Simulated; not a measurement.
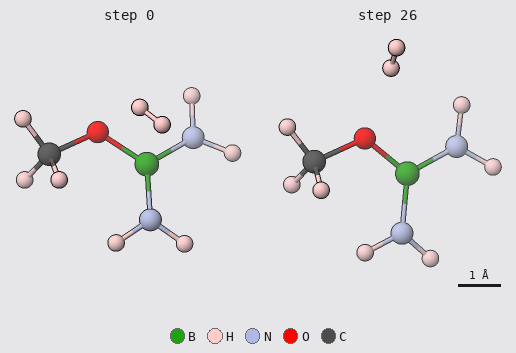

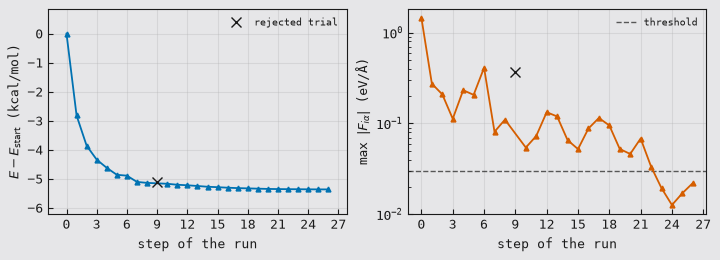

First and last geometry of a relaxation of CH9BN2O, with the history of the run. A ball-and-stick model, seen at a tilt.

The run was meant to prepare an end point of a later path (reaction) calculation, from a guessed geometry; whether the relaxed structure still is that end point isn't judged here.

These are results of RKS r2SCAN-D4/6-31G* in the program, not measurements.

Input
```yaml
crystal:
  periodic: [false, false, false]
  atoms:
    - { symbol: B, position_ang: [-0.077092, 0.614088, -0.530046] }
    - { symbol: H, position_ang: [-0.281676, -0.150941, 1.738259] }
    - { symbol: "N", position_ang: [1.218032, 0.072062, -0.76924] }
    - { symbol: H, position_ang: [1.370424, -0.884419, -1.047391] }
    - { symbol: H, position_ang: [2.013545, 0.48846, -0.308349] }
    - { symbol: "N", position_ang: [-1.268968, -0.078311, -0.906141] }
    - { symbol: H, position_ang: [-1.223484, -0.921782, -1.458708] }
    - { symbol: H, position_ang: [-2.160444, 0.386133, -0.988281] }
    - { symbol: O, position_ang: [-0.096908, 1.86928, 0.086682] }
    - { symbol: C, position_ang: [-1.325172, 2.503697, 0.369981] }
    - { symbol: H, position_ang: [-2.098515, 1.785417, 0.696033] }
    - { symbol: H, position_ang: [-1.157667, 3.218274, 1.18903] }
    - { symbol: H, position_ang: [-1.700755, 3.061801, -0.507504] }
    - { symbol: H, position_ang: [-0.12012, 0.52844, 1.855475] }
basis:
  gaussian: { orbitals: "6-31G*" }
hamiltonian:
  xc: r2scan
  dispersion: d4
relax:
  f_tol: 0.03
  max_steps: 50
output:
  orbitals: {}
```

Run as
```bash
dft run input.yaml --threads 2 --pin off --max-ram 3072MiB --backend cpu --events-out ev --progress --plain --runs-dir out
```

Question: Did the run converge, and what did it change?

Answer: It converged. The largest move after the best rigid fit is that of H2, 1.98 Å. By element the largest moves are H 1.98 Å, N 0.65 Å, O 0.41 Å, C 0.30 Å, B 0.24 Å. Near-neighbour distances that change, for instance: H2–H14 0.708 → 0.744 Å, B1–O9 1.399 → 1.390 Å. Among other motions, groups turn about O9–C10 by about 20°. Over 25 accepted moves (26 points after the start) the energy falls by 5.36 kcal/mol. The largest force component goes from 1.4 to 0.022 eV/Å. The line search rejected the trial step at point 9 of the run, counted from 0. Cost: 92 s on 2 threads of Arm Neoverse V1, on a shared host, peak memory 0.17 GiB.

Limits of the set-up: the start holds two separate molecules, 2.2 Å apart at their closest, whose relative position is a soft coordinate.
